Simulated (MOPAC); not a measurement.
Frequency calculation of CH$_{4}$ClNSi (part 1 of 2)

The run: frequency calculation of CH$_{4}$ClNSi, SMILES N=C([SiH3])Cl. Method and program: PM3, closed shell (MOPAC 23.2.5).

The geometry was optimised with PM3.

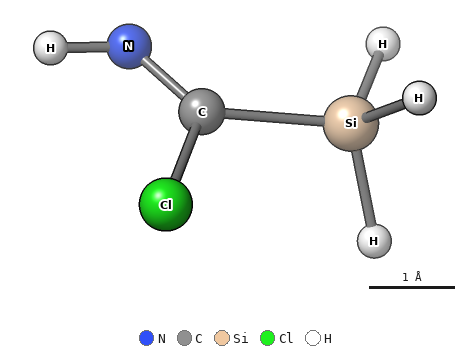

*The structure as given in the input (ball-and-stick view, seen at a tilt).*

**Input file (mol.mop)**
```
PM3 THERMO(298,398,100) FORCE AUX(PRECISION=9) THREADS=1
CH4ClNSi charge 0

N     -0.172693 +1     1.458745 +1    -1.000713 +1
C     -0.410429 +1     0.321996 +1    -0.483753 +1
Si     0.617651 +1    -0.589315 +1     0.722067 +1
Cl    -1.850298 +1    -0.574822 +1    -0.888243 +1
H     -0.811242 +1     1.849502 +1    -1.646269 +1
H      1.007796 +1    -1.902697 +1     0.127199 +1
H     -0.187090 +1    -0.829290 +1     1.957317 +1
H      1.852227 +1     0.170018 +1     1.082694 +1
```

Run on 1 thread of Intel Xeon @ 2.50GHz (Skylake/Cascade Lake), 64 GiB of memory available, shared host.

Launched with:
```bash
mopac mol.mop
```

**The program's output**
```
MOPAC v23.2.5
PM3 CALCULATION RESULTS

 *  PM3        - The PM3 Hamiltonian to be used
 *  FORCE      - FORCE CALCULATION SPECIFIED
 *  THREADS=1  - MULTI-THREADING NOT USED
 *  AUX        - OUTPUT AUXILIARY INFORMATION
 *  THERMO     - THERMODYNAMIC QUANTITIES TO BE CALCULATED
PM3 THERMO(298,398,100) FORCE AUX(PRECISION=9) THREADS=1
 CH4ClNSi charge 0

   ATOM   CHEMICAL          X               Y               Z
  NUMBER   SYMBOL      (ANGSTROMS)     (ANGSTROMS)     (ANGSTROMS)

     1       N         -0.17269300  *   1.45874500  *  -1.00071300  *
     2       C         -0.41042900  *   0.32199600  *  -0.48375300  *
     3      Si          0.61765100  *  -0.58931500  *   0.72206700  *
     4      Cl         -1.85029800  *  -0.57482200  *  -0.88824300  *
     5       H         -0.81124200  *   1.84950200  *  -1.64626900  *
     6       H          1.00779600  *  -1.90269700  *   0.12719900  *
     7       H         -0.18709000  *  -0.82929000  *   1.95731700  *
     8       H          1.85222700  *   0.17001800  *   1.08269400  *

          CARTESIAN COORDINATES

    NO.       ATOM           X           Y           Z

     1         N         -0.1727      1.4587     -1.0007
     2         C         -0.4104      0.3220     -0.4838
     3        Si          0.6177     -0.5893      0.7221
     4        Cl         -1.8503     -0.5748     -0.8882
     5         H         -0.8112      1.8495     -1.6463
     6         H          1.0078     -1.9027      0.1272
     7         H         -0.1871     -0.8293      1.9573
     8         H          1.8522      0.1700      1.0827

           Empirical Formula: C H4 N Si Cl  =     8 atoms

      MOLECULAR POINT GROUP   :   Cs

      RHF CALCULATION, NO. OF DOUBLY OCCUPIED LEVELS = 12

          HEAT OF FORMATION =      12.616401 KCALS/MOLE

          CARTESIAN COORDINATE DERIVATIVES

   NUMBER  ATOM         X            Y            Z

     1       N     -0.022498    -0.005278     0.037529
     2       C     -0.010808    -0.029985    -0.049885
     3      Si      0.010555    -0.001399     0.007388
     4      Cl     -0.018771     0.009838     0.019572
     5       H      0.024390    -0.004926    -0.014936
     6       H      0.008104     0.004847     0.007946
     7       H      0.009990     0.002547    -0.009442
     8       H     -0.000962     0.024356     0.001827

 DIPOLE           X         Y         Z       TOTAL
 POINT-CHG.     0.504     1.590    -0.000     1.667
 HYBRID        -0.185    -1.475    -0.000     1.487
 SUM            0.318     0.114    -0.000     0.338

          GRADIENT NORM =   0.09074

          MOLECULAR WEIGHT =   93.59

          ROTATIONAL CONSTANTS IN CM(-1)

          A =    0.22536193   B =    0.10986971   C =    0.07584669

           PRINCIPAL MOMENTS OF INERTIA IN UNITS OF 10**(-40)*GRAM-CM**2

          A =      124.2124   B =      254.7814   C =      369.0702

          ORIENTATION OF MOLECULE IN FORCE CALCULATION

    NO.       ATOM         X         Y         Z

     1          N      -1.7858    0.0789   -0.0003
     2          C      -0.5146    0.0789   -0.0003
     3         Si       0.5984    1.5289   -0.0003
     4         Cl       0.3921   -1.4107    0.0004
     5          H      -2.2783   -0.7782   -0.0003
     6          H       1.4580    1.4765   -1.2207
     7          H       1.4659    1.4706    1.2143
     8          H      -0.1648    2.8128    0.0053

    FIRST DERIVATIVES WILL BE USED IN THE CALCULATION OF SECOND DERIVATIVES

          ESTIMATED TIME TO COMPLETE CALCULATION =        0.19 SECONDS

    FOR POINT-GROUP Cs   THERE ARE   2 UNIQUE SYMMETRY FUNCTIONS.

 STEP:   1 TIME =     0.00 SECS, INTEGRAL =      0.00 TIME LEFT: 172799.99
 STEP:   2 TIME =     0.00 SECS, INTEGRAL =      0.01 TIME LEFT: 172799.99
 STEP:   3 TIME =     0.00 SECS, INTEGRAL =      0.01 TIME LEFT: 172799.98
 STEP:   4 TIME =     0.00 SECS, INTEGRAL =      0.02 TIME LEFT: 172799.98
 STEP:   5 TIME =     0.01 SECS, INTEGRAL =      0.02 TIME LEFT: 172799.97
 STEP:   6 TIME =     0.00 SECS, INTEGRAL =      0.03 TIME LEFT: 172799.97
 STEP:   7 TIME =     0.00 SECS, INTEGRAL =      0.03 TIME LEFT: 172799.96
 STEP:   8 TIME =     0.01 SECS, INTEGRAL =      0.04 TIME LEFT: 172799.96
 STEP:   9 TIME =     0.00 SECS, INTEGRAL =      0.04 TIME LEFT: 172799.95
 STEP:  10 TIME =     0.00 SECS, INTEGRAL =      0.05 TIME LEFT: 172799.95
 STEP:  11 TIME =     0.01 SECS, INTEGRAL =      0.05 TIME LEFT: 172799.94
 STEP:  12 TIME =     0.00 SECS, INTEGRAL =      0.06 TIME LEFT: 172799.94
 STEP:  13 TIME =     0.00 SECS, INTEGRAL =      0.06 TIME LEFT: 172799.93
 STEP:  14 TIME =     0.00 SECS, INTEGRAL =      0.07 TIME LEFT: 172799.93
 STEP:  15 TIME =     0.00 SECS, INTEGRAL =      0.07 TIME LEFT: 172799.93
 STEP:  16 TIME =     0.00 SECS, INTEGRAL =      0.07 TIME LEFT: 172799.93
 STEP:  17 TIME =     0.00 SECS, INTEGRAL =      0.07 TIME LEFT: 172799.92
 STEP:  18 TIME =     0.00 SECS, INTEGRAL =      0.08 TIME LEFT: 172799.92
 STEP:  19                       INTEGRAL =      0.08 TIME LEFT: 172799.92
 STEP:  20                       INTEGRAL =      0.08 TIME LEFT: 172799.92
 STEP:  21                       INTEGRAL =      0.08 TIME LEFT: 172799.92
 STEP:  22 TIME =     0.00 SECS, INTEGRAL =      0.08 TIME LEFT: 172799.91
 STEP:  23 TIME =     0.00 SECS, INTEGRAL =      0.09 TIME LEFT: 172799.91
 STEP:  24 TIME =     0.00 SECS, INTEGRAL =      0.09 TIME LEFT: 172799.91

(To convert to Hartree/Bohr^2, multiply by (10^(-21) x N x a0^2)/(4.184 x 627.51) =  0.0642)

           FORCE MATRIX IN MILLIDYNES/ANGSTROM

                  N  1       C  2      Si  3      Cl  4       H  5       H  6
 ------------------------------------------------------------------------------
     N    1  16.861698
     C    2  12.113068  14.082845
    Si    3   0.580743   1.748579   6.112169
    Cl    4   1.564315   1.179216   0.293620   2.408362
     H    5   6.460649   0.754734   0.112543   0.149901   6.630941
     H    6   0.032005   0.203300   2.001177   0.010168   0.019739   2.169518
     H    7   0.032693   0.202222   2.001296   0.010511   0.020891   0.183036
     H    8   0.012524   0.156711   2.004245   0.051868   0.003028   0.180583

                  H  7       H  8
 ------------------------------
     H    7   2.169518
     H    8   0.180544   2.167623

          HEAT OF FORMATION =      12.616401 KCALS/MOLE

          ZERO POINT ENERGY      27.037 KCAL/MOL

           NORMAL COORDINATE ANALYSIS (Total motion = 1 Angstrom)

   Root No.       1         2         3         4         5         6         7         8

                 1 A"      1 A'      2 A"      2 A'      3 A'      4 A'      3 A"      5 A'

                  49.5     172.0     349.5     365.9     476.9     581.8     623.8     684.3

           1    0.0000   -0.0812    0.0000    0.0138    0.0945    0.0440    0.0000    0.0187
           2   -0.0000   -0.0378    0.0000    0.1749   -0.0350    0.0015   -0.0000   -0.0013
           3   -0.0287   -0.0000   -0.0427   -0.0000    0.0001   -0.0000   -0.0136    0.0000
           4    0.0000   -0.0843   -0.0000    0.0119    0.1049    0.0417   -0.0000    0.0048
           5   -0.0000    0.0185    0.0000   -0.0481   -0.0562    0.0175    0.0000    0.2159
           6   -0.0050   -0.0000    0.1293    0.0000    0.0000   -0.0000    0.0925   -0.0000
           7    0.0000    0.0303    0.0000   -0.0652   -0.0133   -0.0430   -0.0000   -0.0199
           8   -0.0000   -0.0871   -0.0000   -0.0701   -0.0529    0.0020   -0.0000   -0.0542
           9   -0.0006    0.0000    0.0024   -0.0000   -0.0000    0.0000   -0.0387   -0.0000
          10   -0.0000    0.0313   -0.0000    0.0542   -0.0593   -0.0064    0.0000    0.0078
          11    0.0000    0.0899   -0.0000   -0.0022    0.0751    0.0008    0.0000   -0.0263
          12    0.0149   -0.0000   -0.0143    0.0000   -0.0000   -0.0000   -0.0045    0.0000
          13    0.0000   -0.0442    0.0000   -0.1682    0.1291    0.0724    0.0000    0.2466
          14   -0.0000   -0.0589   -0.0000    0.2832   -0.0572   -0.0153   -0.0000   -0.1337
          15   -0.0356   -0.0000   -0.2047   -0.0001    0.0001   -0.0000   -0.0727    0.0001
          16   -0.2104    0.0245   -0.1359   -0.0593   -0.0108   -0.0103    0.1997   -0.0605
          17    0.1621   -0.1874   -0.1782   -0.0014    0.1072   -0.2352    0.1940    0.0700
          18   -0.1567   -0.0011   -0.0904    0.0005   -0.0048    0.0261    0.1075   -0.0316
          19    0.2105    0.0245    0.1359   -0.0593   -0.0107   -0.0103   -0.1998   -0.0605
          20   -0.1622   -0.1874    0.1781   -0.0014    0.1072   -0.2352   -0.1939    0.0700
          21   -0.1566    0.0013   -0.0904   -0.0006    0.0047   -0.0259    0.1075    0.0314
          22   -0.0000    0.1848    0.0001   -0.1388   -0.2159    0.2618   -0.0001   -0.1599
          23    0.0001    0.0037   -0.0000   -0.1100   -0.1674    0.1726    0.0000   -0.1269
          24    0.2985    0.0000   -0.1233   -0.0000   -0.0000    0.0000    0.1811   -0.0000

   Root No.       9        10        11        12        13        14        15        16

                 6 A'      4 A"      7 A'      5 A"      8 A'      9 A'     10 A'      6 A"

                 819.0     861.9     868.8     872.3    1125.5    1834.2    1919.9    1920.0

           1   -0.0016    0.0000   -0.0050    0.0000   -0.0561   -0.2681   -0.0051    0.0000
           2   -0.0016   -0.0000    0.0005    0.0000    0.0826   -0.0033   -0.0001    0.0000
           3   -0.0000   -0.0781    0.0000   -0.0071   -0.0000   -0.0000   -0.0000   -0.0000
           4   -0.0011   -0.0000   -0.0035    0.0000   -0.0150    0.3272    0.0070    0.0000
           5    0.0022    0.0000    0.0090    0.0000   -0.0750    0.0322    0.0001    0.0000
           6   -0.0000    0.0516    0.0000   -0.0068    0.0000    0.0001   -0.0000   -0.0011
           7   -0.0200   -0.0000   -0.0105    0.0000    0.0032   -0.0054    0.0177    0.0000
           8   -0.0229    0.0000    0.0091   -0.0000    0.0056   -0.0029   -0.0149   -0.0000
           9   -0.0000    0.0078   -0.0000   -0.0123    0.0000   -0.0000    0.0000   -0.0264
          10    0.0001    0.0000    0.0008   -0.0000    0.0047    0.0032    0.0000   -0.0000
          11   -0.0012   -0.0000   -0.0004   -0.0000   -0.0017   -0.0039   -0.0000   -0.0000
          12    0.0000   -0.0087    0.0000   -0.0005   -0.0000   -0.0000   -0.0000   -0.0000
          13    0.0013   -0.0001    0.0096   -0.0000    0.6937   -0.2111   -0.0038   -0.0000
          14   -0.0031    0.0002   -0.0082    0.0000   -0.3664   -0.0780   -0.0018    0.0000
          15   -0.0000    0.6767    0.0001    0.0778    0.0002    0.0000   -0.0000    0.0009
          16    0.1569   -0.0253    0.2806    0.0458   -0.0027    0.0288   -0.1298   -0.2834
          17    0.2610    0.0347   -0.1163   -0.2509    0.0024   -0.0116   -0.0006    0.0171
          18    0.1054   -0.0146    0.2050    0.0413   -0.0030   -0.0618    0.1989    0.3837
          19    0.1568    0.0253    0.2807   -0.0458   -0.0027    0.0288   -0.1298    0.2833
          20    0.2610   -0.0347   -0.1164    0.2509    0.0024   -0.0116   -0.0007   -0.0169
          21   -0.1055   -0.0146   -0.2050    0.0412    0.0030    0.0617   -0.1989    0.3838
          22    0.2736    0.0000   -0.1945   -0.0000    0.0150    0.0203   -0.2438    0.0000
          23    0.1576   -0.0000   -0.1128    0.0001    0.0105   -0.0203    0.4199    0.0000
          24   -0.0000   -0.0864   -0.0000    0.3789    0.0000    0.0000   -0.0001   -0.0168

   Root No.      17        18

                11 A'     12 A'

                1938.3    3448.8

           1    0.0039   -0.0379
           2   -0.0000   -0.0571
           3    0.0001    0.0000
           4   -0.0055    0.0047
           5   -0.0009   -0.0005
           6    0.0000    0.0000
           7   -0.0070    0.0001
           8   -0.0083    0.0001
           9    0.0000   -0.0000
          10   -0.0000   -0.0002
          11   -0.0001    0.0000
          12   -0.0001    0.0000
          13    0.0038    0.4727
          14    0.0011    0.7957
          15    0.0001   -0.0001
          16    0.1865   -0.0002
          17   -0.0153   -0.0001
          18   -0.2685    0.0002
          19    0.1866   -0.0002
          20   -0.0152   -0.0001
          21    0.2684   -0.0002
          22   -0.1687    0.0002
          23    0.2734   -0.0000
          24   -0.0000   -0.0000

           MASS-WEIGHTED COORDINATE ANALYSIS (NORMAL COORDINATES)

   Root No.       1         2         3         4         5         6         7         8

                 1 A"      1 A'      2 A"      2 A'      3 A'      4 A'      3 A"      5 A'

                  49.5     172.0     349.5     365.9     476.9     581.8     623.8     684.3

           1    0.0000   -0.3252    0.0000    0.0523    0.3861    0.2899    0.0000    0.0771
           2   -0.0000   -0.1515    0.0001    0.6646   -0.1431    0.0097   -0.0002   -0.0052
           3   -0.1952   -0.0001   -0.2499   -0.0001    0.0002   -0.0002   -0.0843    0.0001
           4    0.0000   -0.3124   -0.0001    0.0420    0.3969    0.2542   -0.0001    0.0182
           5   -0.0000    0.0685    0.0002   -0.1691   -0.2126    0.1067    0.0001    0.8234
           6   -0.0315   -0.0001    0.7006    0.0001    0.0002   -0.0000    0.5297   -0.0002
           7    0.0000    0.1718    0.0001   -0.3506   -0.0768   -0.4012   -0.0001   -0.1162
           8   -0.0000   -0.4938   -0.0000   -0.3769   -0.3061    0.0190   -0.0000   -0.3158
           9   -0.0055    0.0003    0.0197   -0.0000   -0.0001    0.0002   -0.3391   -0.0001
          10   -0.0000    0.1990   -0.0001    0.3278   -0.3853   -0.0665    0.0002    0.0508
          11    0.0000    0.5727   -0.0001   -0.0131    0.4880    0.0081    0.0000   -0.1725
          12    0.1614   -0.0001   -0.1336    0.0001   -0.0001   -0.0001   -0.0441    0.0001
          13    0.0000   -0.0474    0.0000   -0.1714    0.1416    0.1279    0.0000    0.2724
          14   -0.0000   -0.0632   -0.0000    0.2886   -0.0627   -0.0270   -0.0001   -0.1477
          15   -0.0649   -0.0000   -0.3214   -0.0001    0.0001   -0.0001   -0.1206    0.0001
          16   -0.3841    0.0263   -0.2133   -0.0604   -0.0118   -0.0181    0.3314   -0.0668
          17    0.2959   -0.2012   -0.2797   -0.0015    0.1175   -0.4154    0.3219    0.0773
          18   -0.2861   -0.0012   -0.1419    0.0005   -0.0053    0.0462    0.1783   -0.0349
          19    0.3842    0.0263    0.2134   -0.0604   -0.0118   -0.0182   -0.3315   -0.0668
          20   -0.2960   -0.2012    0.2796   -0.0015    0.1175   -0.4155   -0.3218    0.0774
          21   -0.2858    0.0014   -0.1420   -0.0006    0.0051   -0.0458    0.1784    0.0347
          22   -0.0001    0.1985    0.0001   -0.1415   -0.2367    0.4625   -0.0001   -0.1766
          23    0.0001    0.0039   -0.0000   -0.1121   -0.1835    0.3049    0.0001   -0.1402
          24    0.5448    0.0000   -0.1935   -0.0000   -0.0000    0.0001    0.3006   -0.0000

   Root No.       9        10        11        12        13        14        15        16

                 6 A'      4 A"      7 A'      5 A"      8 A'      9 A'     10 A'      6 A"

                 819.0     861.9     868.8     872.3    1125.5    1834.2    1919.9    1920.0
```

Run time: the MOPAC run behind this (8 atoms in its input) took 0.18 s on one thread of Intel Xeon Platinum 8259CL (Skylake/Cascade Lake). The machine was shared with other jobs.
